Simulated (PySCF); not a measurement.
**[C3H6]+ (SMILES [CH2][CH+]C): levels of theory compared**

Wanted: a comparison of 3 runs (UHF/6-31+G**, U-mPW1K/cc-pVDZ-F12, TDA-B1B95/cc-pVDZ) of [C3H6]+. 

Program for the calculation: PySCF 2.14.0.

3 further runs of the same task are left out: 1 that didn't finish, 2 set aside as unsound or not needed.

## 1. The molecule

[C3H6]+: 9 atoms, total charge +1, spin state doublet. As SMILES, `[CH2][CH+]C`. The coordinates come from a GFN2-xTB relaxation. This is one conformer, not always the lowest.

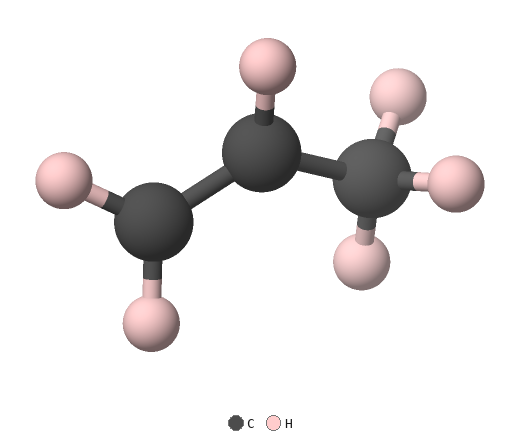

Viewed from a chosen angle; carbon dark grey, hydrogen pink.

## 2. The stability of the SCF solution at UHF/6-31+G(d,p) (spherical functions) (run 1)

The input, run.py:

```python
from pyscf import gto

system = gto.M(
    atom='''
C   -0.706350   0.799890  -0.918920
C    0.220110   0.442510   0.000920
C    0.372440  -0.844750   0.648730
H   -1.680010   0.323700  -0.983740
H   -0.538830   1.605560  -1.625670
H    0.947930   1.202530   0.301600
H    1.394910  -1.241020   0.545910
H   -0.329720  -1.595730   0.292530
H    0.319500  -0.692680   1.738640
''',
    charge=1,
    spin=1,
    symmetry=True,
    verbose=3,
    basis='6-31+g**',
    max_memory=1860,
)

mf = system.UHF()
mf.max_cycle = 100
mf = mf.newton()
mf.kernel()

etot = mf.e_tot
print('Final energy', etot)
mo_i, mo_e, stable_i, stable_e = mf.stability(internal=True, external=True, return_status=True)
print('stable: internal', stable_i, 'external', stable_e)
```

Started as:

```bash
$ OMP_NUM_THREADS=1 python run.py
```

Output:

```text
converged SCF energy = -116.777567009793  <S^2> = 0.7587349  2S+1 = 2.0087159
Final energy -116.77756700979306
<class 'pyscf.soscf.newton_ah.SecondOrderUHF'> wavefunction is stable in the internal stability analysis
<class 'pyscf.soscf.newton_ah.SecondOrderUHF'> wavefunction is stable in the real -> complex stability analysis
<class 'pyscf.soscf.newton_ah.SecondOrderUHF'> wavefunction is stable in the UHF/UKS -> GHF/GKS stability analysis
stable: internal True external True
```

Run time: 6.3 s. Hardware: 1 thread of Intel Xeon 6975P-C (Granite Rapids), shared host; peak memory 0.17 GiB.

## 3. Energy and gradient at U-mPW1K/cc-pVDZ-F12 (run 2)

The input, input.py:

```python
import pyscf.grad
from pyscf import gto, dft
from pyscf.pbc.tools.pyscf_ase import PySCF, ase_atoms_to_pyscf
from ase import Atoms

atoms = Atoms(['C', 'C', 'C', 'H', 'H', 'H', 'H', 'H', 'H'], positions=[
    [-0.706350, 0.799890, -0.918920],
    [0.220110, 0.442510, 0.000920],
    [0.372440, -0.844750, 0.648730],
    [-1.680010, 0.323700, -0.983740],
    [-0.538830, 1.605560, -1.625670],
    [0.947930, 1.202530, 0.301600],
    [1.394910, -1.241020, 0.545910],
    [-0.329720, -1.595730, 0.292530],
    [0.319500, -0.692680, 1.738640],
])

mol = gto.M(
    atom=ase_atoms_to_pyscf(atoms),
    charge=1,
    max_memory=1860,
    basis='cc-pvdz-f12',
    verbose=3,
    spin=1,
)

mf = dft.UKS(mol)
mf.xc = 'mpw1k'
mf.max_cycle = 100
atoms.calc = PySCF(method=mf)

e_ev = atoms.get_potential_energy()
print('energy %.6f eV' % e_ev)
forces = atoms.get_forces()
print('forces (eV/A)')
print(forces.round(5))
print('dipole (e A)', atoms.get_dipole_moment().round(5))
```

Started as:

```bash
$ OMP_NUM_THREADS=1 python input.py
```

Output:

```text
converged SCF energy = -117.564008483388  <S^2> = 0.75558735  2S+1 = 2.0055796
energy -3199.079617 eV
converged SCF energy = -117.56400848339  <S^2> = 0.75558729  2S+1 = 2.0055795
--------------- UKS_Scanner gradients ---------------
         x                y                z
0 C     0.0315553590    -0.0094646887     0.0263696308
1 C    -0.0386342332     0.0045577401    -0.0294882769
2 C     0.0043564896     0.0099042624     0.0038631122
3 H    -0.0034727965     0.0025356122    -0.0012061872
4 H    -0.0027295550     0.0006749141    -0.0031269603
5 H     0.0042053999     0.0021152573     0.0032718412
6 H     0.0023876905    -0.0064121273     0.0030776703
7 H    -0.0011193454    -0.0028855174    -0.0051628902
8 H     0.0034590235    -0.0010162657     0.0024144226
----------------------------------------------
forces (eV/A)
[[-1.62264  0.48669 -1.35598]
 [ 1.98665 -0.23437  1.51635]
 [-0.22402 -0.5093  -0.19865]
 [ 0.17858 -0.13039  0.06202]
 [ 0.14036 -0.03471  0.16079]
 [-0.21625 -0.10877 -0.16824]
 [-0.12278  0.32972 -0.15826]
 [ 0.05756  0.14838  0.26549]
 [-0.17787  0.05226 -0.12415]]
converged SCF energy = -117.56400848339  <S^2> = 0.75558726  2S+1 = 2.0055795

WARN: System has nonzero charge 1; the dipole moment is origin-dependent.
Location of origin: [0. 0. 0.]

Dipole moment(X, Y, Z, Debye): -0.34513,  1.37213, -0.83042
dipole (e A) [-0.07185  0.28567 -0.17289]
```

Wall time 41 s (1 thread of Intel Xeon 6975P-C (Granite Rapids), shared host); peak memory 1.6 GiB.

## 4. The excited states at TDA-B1B95/cc-pVDZ (density fitting with aug-cc-pvtz-jkfit) (run 3)

The input, job.py:

```python
from pyscf import gto, dft, tdscf

molecule = gto.Mole()
molecule.atom = '''
C     -1.334808     1.511573    -1.736507
C      0.415948     0.836223     0.001739
C      0.703810    -1.596346     1.225922
H     -3.174759     0.611704    -1.858999
H     -1.018241     3.034069    -3.072071
H      1.791328     2.272452     0.569941
H      2.635998    -2.345188     1.031620
H     -0.623080    -3.015493     0.552802
H      0.603767    -1.308975     3.285553
'''
molecule.unit = 'bohr'
molecule.charge = 1
molecule.verbose = 4
molecule.basis = 'cc-pvdz'
molecule.spin = 1
molecule.max_memory = 1860
molecule.build()

mf = dft.UKS(molecule)
mf.xc = 'b1b95'
mf = mf.density_fit(auxbasis='aug-cc-pvtz-jkfit')
mf.max_cycle = 100
mf = mf.newton()
mf.kernel()

energy = mf.e_tot
print('E = %.10f Eh' % energy)

td = tdscf.TDA(mf)
td.nstates = 5
td.kernel()
td.analyze()
roots = td.e * 27.211386
osc = td.oscillator_strength()
print('state   eV      nm      f')
for i, (w, f) in enumerate(zip(roots, osc), 1):
    print('%3d %9.4f %8.1f %9.5f' % (i, w, 1239.842 / w, f))
```

Started as:

```bash
$ OMP_NUM_THREADS=1 python job.py
```

Output:

```text
PySCF version 2.14.0

[... 74 lines left out ...]
WARN: HOMO -0.279467423967351 >= LUMO -0.279467423967353
[... 7 lines left out ...]
converged SCF energy = -117.48742297042  <S^2> = 0.75282865  2S+1 = 2.0028266
[... 38 lines left out ...]
** Transition electric dipole moments (AU) **
state          X           Y           Z        Dip. S.      Osc.
  1        -0.0231     -0.0339      0.0738      0.0071      0.0005
  2        -0.1617      0.2048     -0.0601      0.0717      0.0065
  3        -0.1014      0.4440     -0.3932      0.3620      0.0408
  4         0.1823     -0.3280      0.2506      0.2036      0.0255
  5        -0.4691      0.4079     -0.5716      0.7131      0.0969

** Transition velocity dipole moments (imaginary part, AU) **
state          X           Y           Z        Dip. S.      Osc.
  1         0.0029      0.0083      0.0046      0.0001      0.0006
  2         0.0094      0.0011     -0.0011      0.0001      0.0004
  3        -0.0047      0.0102     -0.0149      0.0003      0.0014
  4         0.0108     -0.0177      0.0125      0.0006      0.0021
  5        -0.0214      0.0452     -0.0378      0.0039      0.0129

** Transition magnetic dipole moments (imaginary part, AU) **
state          X           Y           Z
  1        -0.1999      0.1256     -0.1121
  2        -0.1845      0.2900     -0.0794
  3        -0.0085     -0.0440     -0.2572
  4        -0.2302      0.0363     -0.4210
  5        -0.1305      0.1153     -0.5588
state   eV      nm      f
  1    3.0531    406.1   0.00053
  2    3.6789    337.0   0.00646
  3    4.5991    269.6   0.04079
  4    5.1113    242.6   0.02550
  5    5.5484    223.5   0.09694
```

Wall time 2.3 min (1 thread of Intel Xeon 6975P-C (Granite Rapids), shared host); peak memory 0.55 GiB.

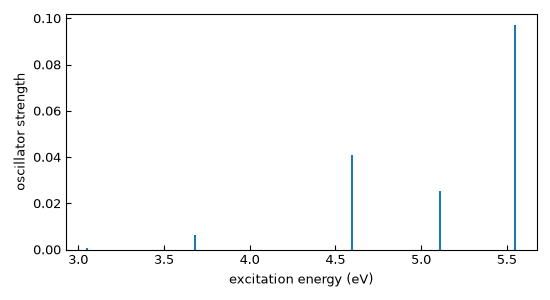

Vertical excitations as sticks.

The roots found:

```tsv
excited state	energy (eV)	strength
1	3.053	0.0005
2	3.679	0.0065
3	4.599	0.0408
4	5.111	0.0255
5	5.548	0.0969
```

## 5. The series

```tsv
run	level	task	solver	energy (Eh)	HOMO energy (eV)	LUMO energy (eV)	⟨S²⟩	wall time
1	UHF/6-31+G** (spherical functions)	stability	newton	-116.777567	-18.15	-6.69	0.759	6.3 s
2	U-mPW1K/cc-pVDZ-F12	gradient	DIIS	-117.564008	-16.11	-10.52	0.756	41 s
3	TDA-B1B95/cc-pVDZ (density fitting with aug-cc-pvtz-jkfit)	excited	newton	-117.487423	-15.02	-11.41	0.753	2.3 min
```

## 6. Results

```
                                                            quantity          value
                            run 3: ground-state or mean-field energy  -117.48742 Eh
run 3: HOMO energy (B1B95 Kohn–Sham orbitals) (highest over α and β)      -15.02 eV
 run 3: LUMO energy (B1B95 Kohn–Sham orbitals) (lowest over α and β)      -11.41 eV
                            run 3: ⟨S²⟩ of the reference determinant          0.753
                                     run 3: lowest excitation energy        3.05 eV
```

All runs together took 3.1 min, the longest 2.3 min.
